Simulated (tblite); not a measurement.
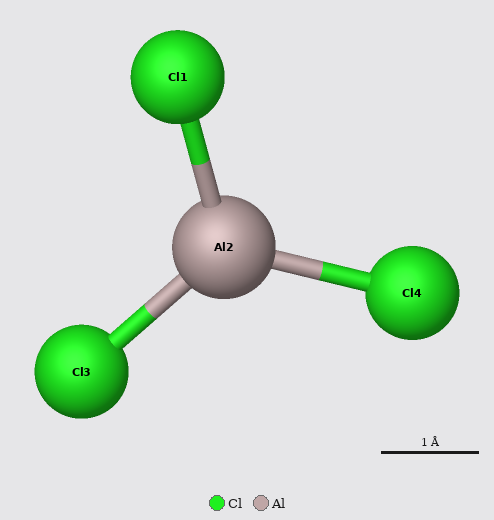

**Figure 1.** The structure (ball-and-stick view, seen at a tilt; atoms are numbered from 1 in the order of the input). Sticks mark near contacts. Bond lengths as drawn: Al–Cl 2.03 Å.

Run report: AlCl3, frequency calculation

AlCl3 (aluminum chloride), SMILES [Cl][Al]([Cl])[Cl], computed with GFN2-xTB harmonic vibrations, gas phase (tblite 0.8.0).

## Input
```
{"job": {"kind": "ir", "xc": "GFN2-xTB", "basis": "xTB"}, "charge": 0, "multiplicity": 1}
Cl     2.025604    -0.192576     0.001503
Al     0.005011     0.002133    -0.011047
Cl    -0.836121     1.849934    -0.006574
Cl    -1.174025    -1.649946    -0.029590
```

The first line tells a small driver script what to run in tblite; the rest is the geometry in Å.

Launch command:
```bash
OMP_NUM_THREADS=1 python <driver script> task.json out
```

## Output
```
mode    cm-1     km/mol
  1     115.4     10.04
  2     115.6      9.98
  3     216.2      4.46
  4     387.6      0.00
  5     613.8     93.04
  6     614.5     93.01
ZPE 12.340  H(298)-E 29.011  G(298)-E -64.790 kJ/mol  S 314.61 J/(mol K)
```

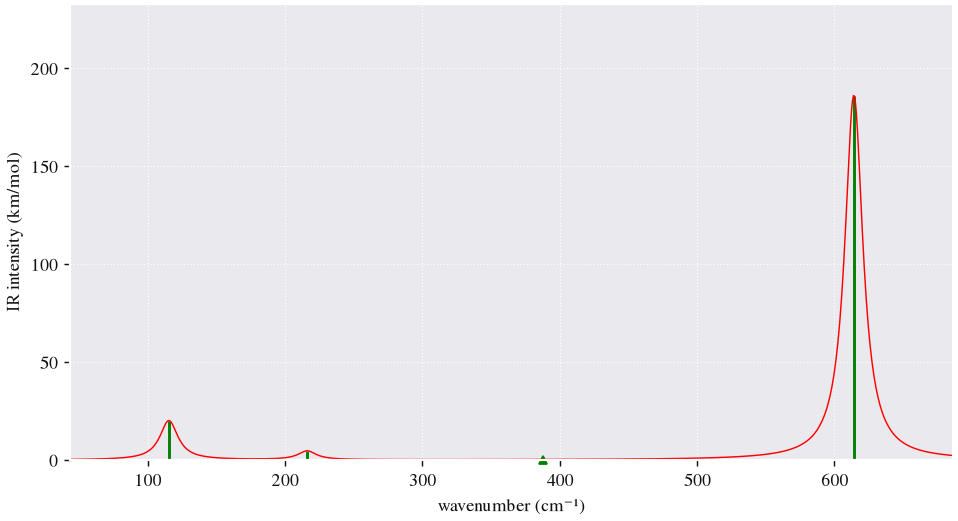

**Figure 2.** Harmonic infrared spectrum, unscaled: sticks (degenerate modes added up, dark ones marked on the axis) with a Lorentzian envelope of 16 cm⁻¹ full width, scaled to the tallest stick. 6 modes from 115 to 614 cm⁻¹, none imaginary. The strongest line is at 614 cm⁻¹ (186 km/mol). All modes, in cm⁻¹ (km/mol): 115 (10.0), 116 (10.0), 216 (4.5), 388 (0.0), 614 (93), 614 (93).

## Summary

| quantity | value |
| --- | --- |
| outcome | converged |
| total energy | −406.1569 eV |
| zero-point energy | 2.9490 kcal/mol |
| hardware | 1 CPU thread, shared host |
| peak memory | 0.19 GiB |

Run time: the GFN2-xTB harmonic vibrations run behind this (4 atoms in its input) took 0.11 s of wall time on one thread of Arm Neoverse V2. The machine was shared with other jobs, which can slow a run.
